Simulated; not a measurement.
# Simulated STM of Cu(100)-p(2x2)-N, hollow site, part 2 of 3

What would an STM show on Cu(100)-p(2x2)-N, hollow site at several biases?

Plane-wave DFT, PBE-D3(BJ), built-in PAW (the session's first sound run).

So far, work function, upper face (eV): step 2 (relaxing the slab) 4.95.

### Step 3. Band densities for the images

This step: plane-wave DFT, PBE-D3(BJ), built-in PAW; Tersoff-Hamann images.

In the Tersoff-Hamann model the current follows the density of the states between the Fermi level and the bias, at the tip's place. That density is a faint tail, so the mesh is dense, empty bands are added and converged tightly, and narrow windows give the spectrum.

The input, input.yaml:

```yaml
crystal:
  lattice:
    - [5.1053109602, 0.0, 0.0]
    - [0.0, 5.1053109602, 0.0]
    - [0.0, 0.0, 23.4287608199]
  atoms:
    - { symbol: Cu, position: [0.25, 0.25, 0.3628019452] }
    - { symbol: Cu, position: [0.25, 0.75, 0.3628019452] }
    - { symbol: Cu, position: [0.75, 0.25, 0.3628019452] }
    - { symbol: Cu, position: [0.75, 0.75, 0.3628019452] }
    - { symbol: Cu, position: [0.0, 0.0, 0.4398440054] }
    - { symbol: Cu, position: [0.0, 0.5, 0.4398440054] }
    - { symbol: Cu, position: [0.5, 0.0, 0.4398440054] }
    - { symbol: Cu, position: [0.5, 0.5, 0.4398440054] }
    - { symbol: Cu, position: [0.25, 0.25, 0.5150771455] }
    - { symbol: Cu, position: [0.25, 0.75, 0.5150963073] }
    - { symbol: Cu, position: [0.75, 0.25, 0.5150963073] }
    - { symbol: Cu, position: [0.75, 0.75, 0.5176437209] }
    - { symbol: Cu, position: [-0.0056456418, -0.0056456418, 0.5929807111] }
    - { symbol: Cu, position: [-0.0056456418, 0.5056456418, 0.5929807111] }
    - { symbol: Cu, position: [0.5056456418, -0.0056456418, 0.5929807111] }
    - { symbol: Cu, position: [0.5056456418, 0.5056456418, 0.5929807111] }
    - { symbol: "N", position: [0.25, 0.25, 0.6131338794] }
kpoints:
  mp_grid: { grid: [12, 12, 1] }
hamiltonian:
  xc: pbe
  dispersion: d3bj
scf:
  occupations: { method: fermi_dirac, width: 0.05 }
  convergence: { dr2_threshold: 1.0e-09 }
  n_extra_bands: 33
efield:
  axis: 3
  dipole_correction: true
  ramp_position: 0.97
  ramp_width: 0.06
output:
  band_densities:
    - { e_range: [-0.1, 0] }
    - { e_range: [-0.5, 0] }
    - { e_range: [-1.0, 0] }
    - { e_range: [0, 0.1] }
    - { e_range: [0, 0.5] }
    - { e_range: [0, 1.0] }
    - { e_range: [-2.0, -1.8] }
    - { e_range: [-1.8, -1.6] }
    - { e_range: [-1.6, -1.4] }
    - { e_range: [-1.4, -1.2] }
    - { e_range: [-1.2, -1.0] }
    - { e_range: [-1.0, -0.8] }
    - { e_range: [-0.8, -0.6] }
    - { e_range: [-0.6, -0.4] }
    - { e_range: [-0.4, -0.2] }
    - { e_range: [-0.2, 0.0] }
    - { e_range: [0.0, 0.2] }
    - { e_range: [0.2, 0.4] }
    - { e_range: [0.4, 0.6] }
    - { e_range: [0.6, 0.8] }
    - { e_range: [0.8, 1.0] }
    - { e_range: [1.0, 1.2] }
    - { e_range: [1.2, 1.4] }
    - { e_range: [1.4, 1.6] }
    - { e_range: [1.6, 1.8] }
    - { e_range: [1.8, 2.0] }
  band_residual_tolerance: 0.0001
  dos: { projected: true, e_range: [-5, 4] }
  write_potential: true
  write_density: true
  volumetric_format: npy
```

Run with:

```console
$ dft run input.yaml --threads 4 --pin off --max-ram 12288MiB --backend cpu --events-out ev --progress --plain --runs-dir out
```

Numbers of over 12 decimals in the logs are rounded to 6 here.

What it wrote:

```text
[...]
Crystal: 17 atoms, lattice volume = 610.652 Å³
Basis set: ecut = 420 eV, 11887 PW (Γ)
Bands: 188, of which v1, the nominal top of the filled ones, is band 155 counted from 1 (154 counted from 0)
Symmetry: 8 space group operations
[...]
k-points: 28 of 144
[...]
SCF iter   1: F=—  HF=-106388.190980 eV  |F-HF|=—  |Δ(HF+E_count)|=         —  Δρ=2.91e-3  dr2=1.26e-1  ethr=1.77e-3  p=-0.038 e·Å  D=-1.12e-2 V/Å  ΔV_dip=0.26 eV  dr2_dipole=6.68e-3  V_vac-E_F(+/−)=4.72/4.46 eV  ⟨swp⟩=7.6  Hψ=22149  notcnv=0  defer=384
[...]
SCF iter  13: F=-106388.203555 eV  HF=-106388.203555 eV  |F-HF|=3.17e-9  |Δ(HF+E_count)|=   3.77e-9  Δρ=3.61e-7  dr2=5.28e-10  ethr=1.00e-12  p=-0.063 e·Å  D=-1.88e-2 V/Å  ΔV_dip=0.44 eV  dr2_dipole=4.26e-12  V_vac-E_F(+/−)=4.92/4.48 eV  ⟨swp⟩=21.3  Hψ=27138  notcnv=0
SCF 1 converged in 13 iterations: F = -106388.203555 eV  dr2 = 5.28e-10
[...]
SCF converged after 13 iterations
Free energy (F): -106388.203555 eV
[...]
Internal energy: -106388.168181 eV  (E = F + TS)
E sigma→0 (E₀):  -106388.185868 eV
Entropy (-TS):   -0.035374 eV (-2.081 meV/atom)
Fermi energy:    2.137617 eV
Dipole field:    D = -0.018808 V/Å  (p = -0.063470 e·Å, saw-weighted, corrected)
Work function:   Φ+ = 4.9232 eV   Φ− = 4.4825 eV
[...]
--- Band table (eV; the first three rows and the last of 28) ---
  k-point 0: bands = [... 151 lower, 1.7744, 1.8246, 1.8246, 1.8728, 1.9639, 2.1063, 2.1063, 2.3835, ... 29 higher]
  k-point 1: bands = [... 151 lower, 1.3719, 1.7084, 1.8990, 1.9012, 2.1713, 2.1998, 2.4483, 2.6334, ... 29 higher]
  k-point 2: bands = [... 151 lower, 1.3417, 1.5015, 2.0234, 2.0628, 2.3879, 2.4743, 2.6332, 3.3431, ... 29 higher]
  k-point 27: bands = [... 151 lower, 0.9241, 1.2750, 1.8896, 1.8896, 2.2881, 2.3510, 3.7638, 3.7638, ... 29 higher]
--- Band densities, each state counted as filled ---
  window                                       electrons  max residual (eV)  cut levels
  e_range: [-0.1, 0]                            0.555556             1.3e-6           0
  e_range: [-0.5, 0]                            3.208333             1.9e-6           0
  e_range: [-1, 0]                              6.777778             1.9e-6           0
  e_range: [0, 0.1]                             0.333333             1.6e-5           0
  e_range: [0, 0.5]                             2.597222             3.8e-5           0
  e_range: [0, 1]                               5.458333             3.8e-5           0
  e_range: [-2, -1.8]                          14.277778             1.4e-6           0
  e_range: [-1.8, -1.6]                        13.986111             1.1e-6           0
  e_range: [-1.6, -1.4]                         9.888889             1.5e-6           0
  e_range: [-1.4, -1.2]                         2.500000             9.7e-7           0
  e_range: [-1.2, -1]                           2.347222             8.5e-7           0
  e_range: [-1, -0.8]                           1.736111             8.8e-7           0
  e_range: [-0.8, -0.6]                         1.250000             1.1e-6           0
  e_range: [-0.6, -0.4]                         1.416667             1.0e-6           0
  e_range: [-0.4, -0.2]                         1.638889             1.9e-6           0
  e_range: [-0.2, 0]                            0.736111             1.7e-6           0
  e_range: [0, 0.2]                             1.013889             2.0e-5           0
  e_range: [0.2, 0.4]                           0.972222             3.8e-5           0
  e_range: [0.4, 0.6]                           1.388889             3.1e-5           0
  e_range: [0.6, 0.8]                           1.194444             3.2e-5           0
  e_range: [0.8, 1]                             0.888889             3.3e-5           0
  e_range: [1, 1.2]                             0.638889             2.9e-5           0
  e_range: [1.2, 1.4]                           1.250000             2.2e-5           0
  e_range: [1.4, 1.6]                           0.944444             2.5e-5           0
  e_range: [1.6, 1.8]                           0.861111             3.0e-5           0
  e_range: [1.8, 2]                             0.611111             2.9e-5           0
```

Wall time 98 s (4 threads of Intel Xeon Platinum 8559C (Emerald Rapids), shared host); peak memory 4.5 GiB.

Reading the cycles: dr2 is the Hartree energy of the density residual (eV), the measure of convergence; HF is the Harris–Foulkes estimate of the energy, which meets the free energy F at convergence.

This step gave:

* energy at zero smearing: -106388.1859 eV
* work function, upper face: 4.923 eV
* work function, lower face: 4.483 eV
* dipole along the normal: -0.06347 e·Å
* decay constant at -0.1 V: 1.213 Å⁻¹
* decay constant at -0.5 V: 1.259 Å⁻¹
* decay constant at -1 V: 1.269 Å⁻¹
* decay constant at +0.1 V: 1.187 Å⁻¹
* decay constant at +0.5 V: 1.245 Å⁻¹
* decay constant at +1 V: 1.201 Å⁻¹
* step between the vacuum levels: 0.4407 eV

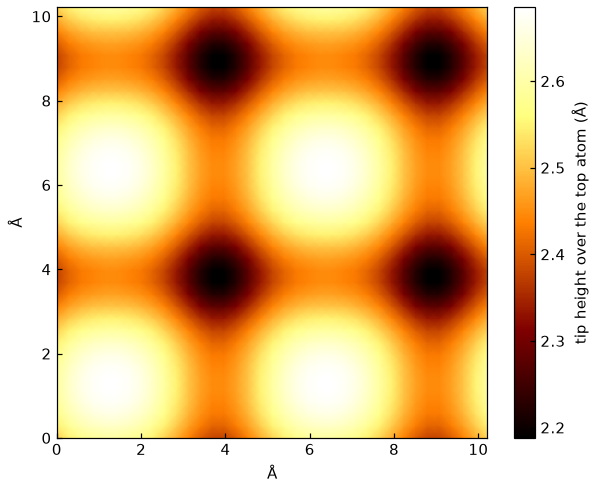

Tip height over the top atom over a1 and a2. Constant current at the density 1.673e-05 e/Å^3, sample bias -0.1 V. The cell is repeated, with its origin at the lower left corner.

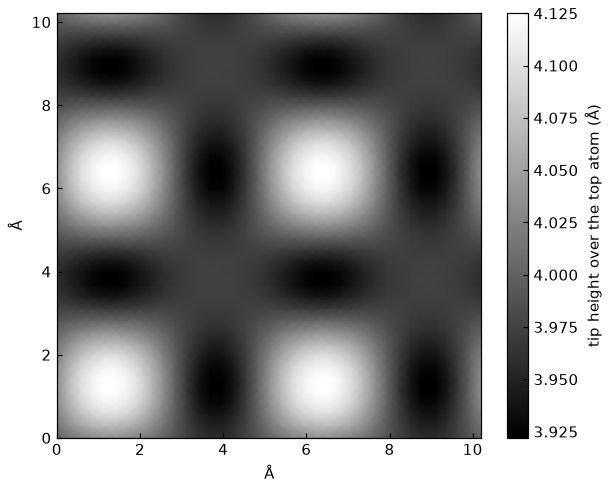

Tip height over the top atom over a1 and a2. Constant current at the density 2.175e-06 e/Å^3, sample bias -0.5 V. The cell is repeated, with its origin at the lower left corner.

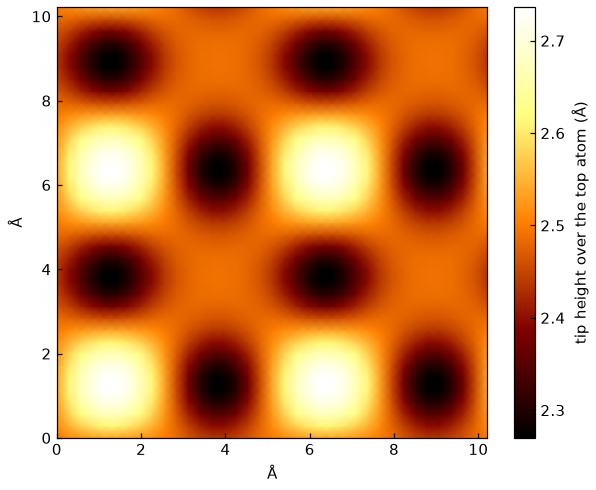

Tip height over the top atom over a1 and a2. Constant current at the density 1.800e-04 e/Å^3, sample bias -1 V. The cell is repeated, with its origin at the lower left corner.

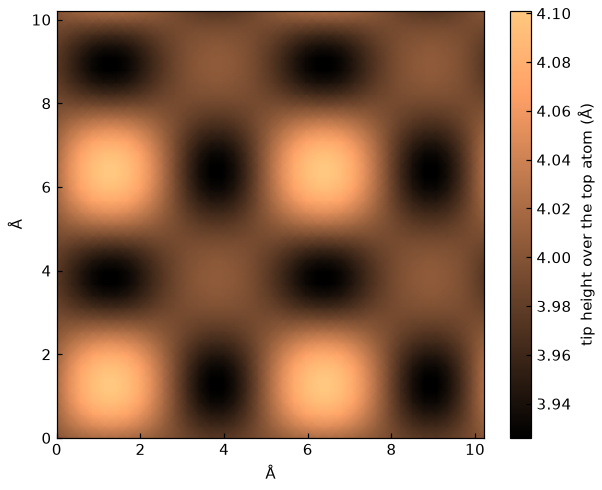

Tip height over the top atom over a1 and a2. Constant current at the density 4.141e-06 e/Å^3, sample bias -1 V. The cell is repeated, with its origin at the lower left corner.

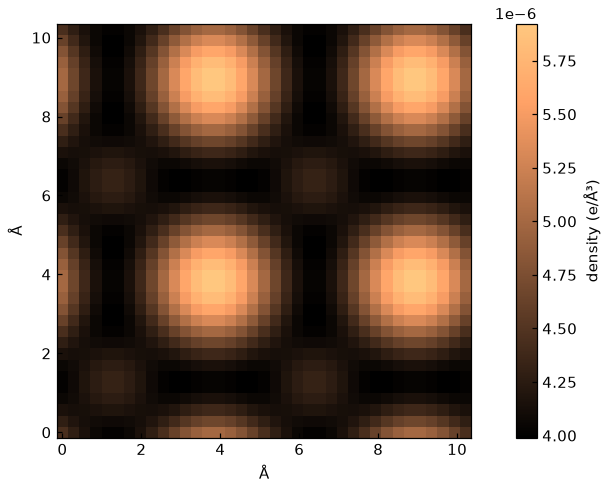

Density over a1 and a2. Constant height 4 Å over the top atom, sample bias +1 V. The cell is repeated, with its origin at the lower left corner.

Table of local density of states 4 A over the top atom by energy, zero at the Fermi level; values in e/(Å³ eV):

```tsv
energy (eV)	mean over the cell	over N (atom 17)	over Cu (atom 13)
-1.90	2.3e-6	1.7e-6	2.4e-6
-1.70	2.3e-6	2.2e-6	2.4e-6
-1.50	1.5e-6	1.4e-6	1.5e-6
-1.30	3.3e-6	3.3e-6	3.3e-6
-1.10	3.6e-6	4.8e-6	3.6e-6
-0.90	2.7e-6	2.8e-6	2.7e-6
-0.70	3.2e-6	3.5e-6	3.3e-6
-0.50	7.5e-6	1.1e-5	7.4e-6
-0.30	4.8e-6	6.7e-6	4.9e-6
-0.10	2.4e-6	3.4e-6	2.4e-6
-0.05	4.7e-6	6.8e-6	4.8e-6
0.05	1.7e-6	2.2e-6	1.7e-6
0.10	4.3e-6	7.1e-6	4.2e-6
0.30	2.7e-6	3.8e-6	2.5e-6
0.50	3.8e-6	5.0e-6	3.7e-6
0.70	4.5e-6	3.8e-6	4.5e-6
0.90	7.3e-6	2.0e-6	7.3e-6
1.10	9.1e-6	2.9e-6	9.1e-6
1.30	2.0e-5	1.0e-5	2.0e-5
1.50	8.3e-6	5.1e-6	8.5e-6
1.70	1.1e-5	8.3e-7	1.1e-5
1.90	1.2e-5	5.7e-6	1.2e-5
```

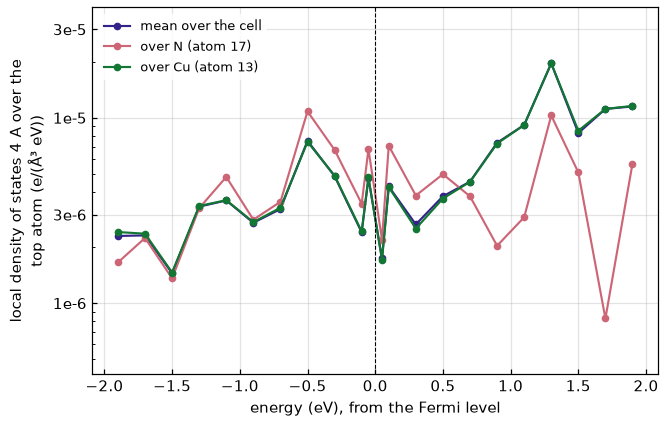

Local density of states 4 A over the top atom, plotted against energy.

States from 0 to 0.1 eV. Planar mean of the window's density against height over the top atom:

```tsv
height over the top atom (Å)	planar mean of the window's density (e/Å³)
1.50	6.4e-5
1.75	3.5e-5
2.00	2.0e-5
2.25	1.1e-5
2.50	6.1e-6
2.75	3.4e-6
3.00	1.9e-6
3.25	1.0e-6
3.50	5.7e-7
3.75	3.2e-7
4.00	1.7e-7
4.25	9.6e-8
4.50	5.3e-8
4.75	2.9e-8
5.00	1.6e-8
5.25	8.9e-9
5.50	4.9e-9
5.75	2.7e-9
6.00	1.5e-9
6.25	8.3e-10
6.50	4.6e-10
6.75	2.5e-10
7.00	1.4e-10
7.25	7.7e-11
```

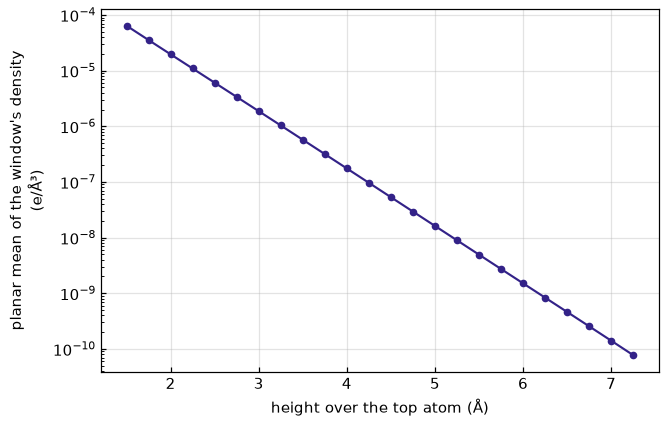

Planar mean of the window's density, plotted against height over the top atom.

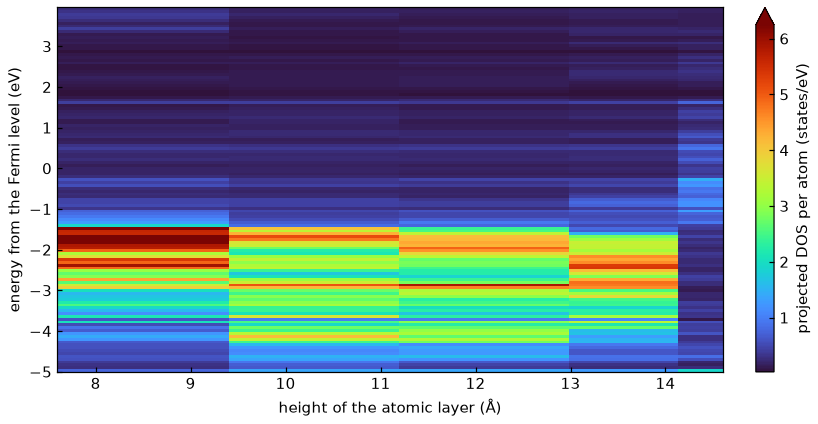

Projected DOS per atom over height of the atomic layer and energy from the Fermi level. Layers: Cu4 Cu4 Cu4 Cu4 N from below.

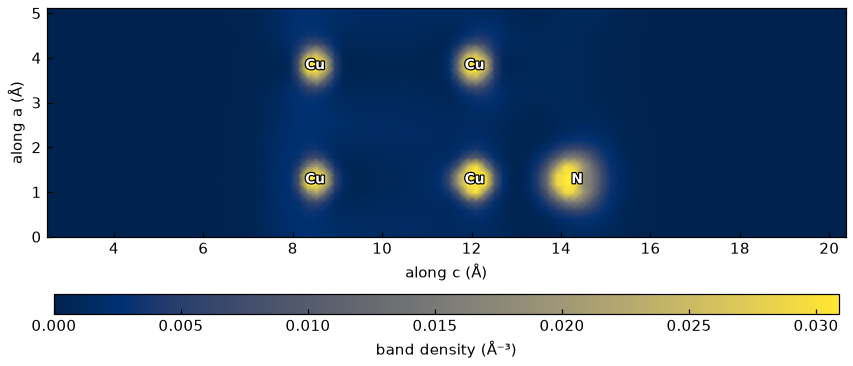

Band density in the ca plane at fractional y = 0.250, with atoms of Cu and N within 0.2 Å of it. The far vacuum is left out of the map.

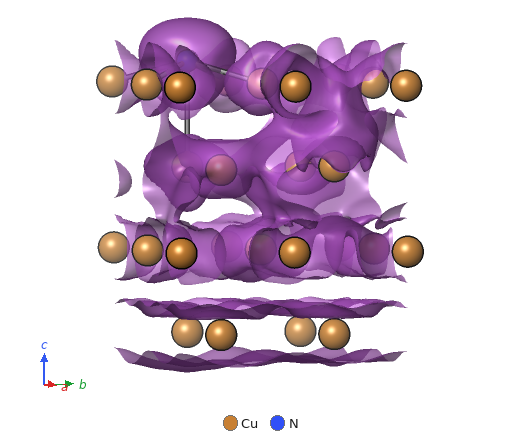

Surface of band density = 0.0018 Å⁻³, which holds about 70 % of the integral of its size. Bonds to atoms that aren't drawn are left out.

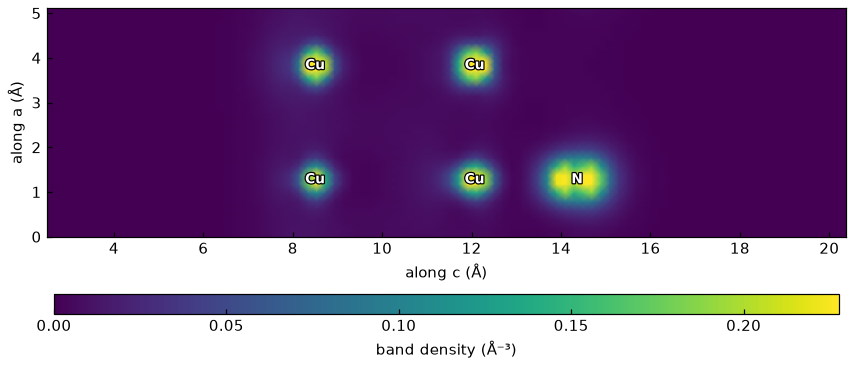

Band density in the ca plane at fractional y = 0.250, with atoms of Cu and N within 0.2 Å of it. The far vacuum is left out of the map.

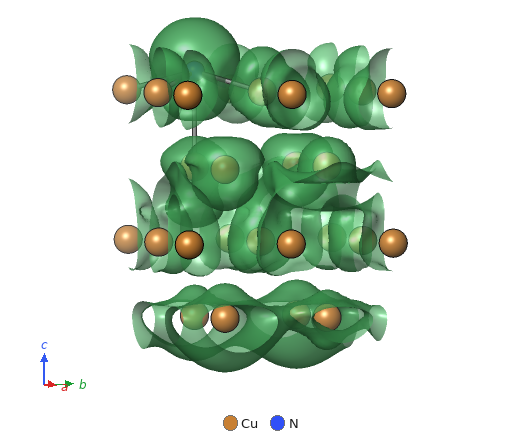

Surface of band density = 0.0094 Å⁻³, which holds about 70 % of the integral of its size. Bonds to atoms that aren't drawn are left out.

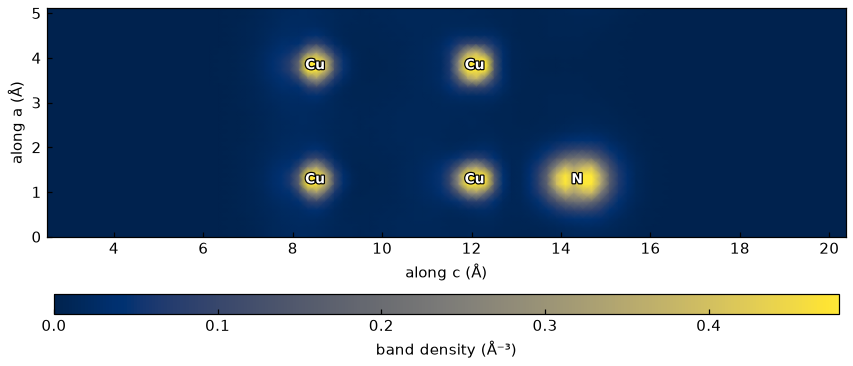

Band density in the ca plane at fractional y = 0.250, with atoms of Cu and N within 0.2 Å of it. The far vacuum is left out of the map.

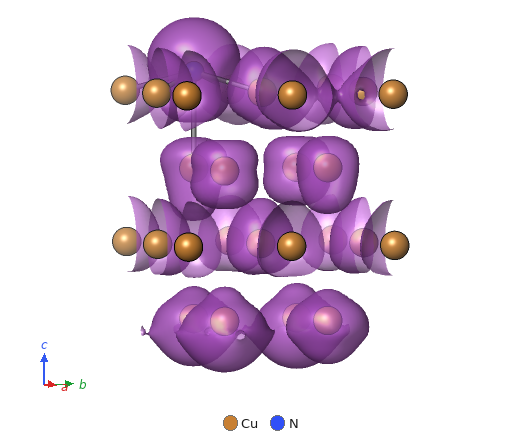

Surface of band density = 0.019 Å⁻³, which holds about 70 % of the integral of its size. Bonds to atoms that aren't drawn are left out.

By hand: a state at energy E under a flat barrier decays with κ = 0.512 √(barrier in eV) Å⁻¹. For the window at +0.1 V the mean barrier is 4.92 − (+0.05) = 4.87 eV, so κ = 1.13 Å⁻¹ for states at the zone centre; the fit gives 1.19 Å⁻¹. It is larger, as for states with momentum along the surface, which decay faster.

Over the biases and setpoints the corrugation runs from 0.17 to 0.51 Å.

[end of part 2 of 3]

[Logs are printed without paths, hosts, clocks, repeated set-up lines and the standing remarks that a program may print on its own settings, such as how far it seeks lower states.]

[Hosts, paths, dates, database ids (printed as entryN), source tags and the programs' standing remarks are cut or masked in the printed files.]
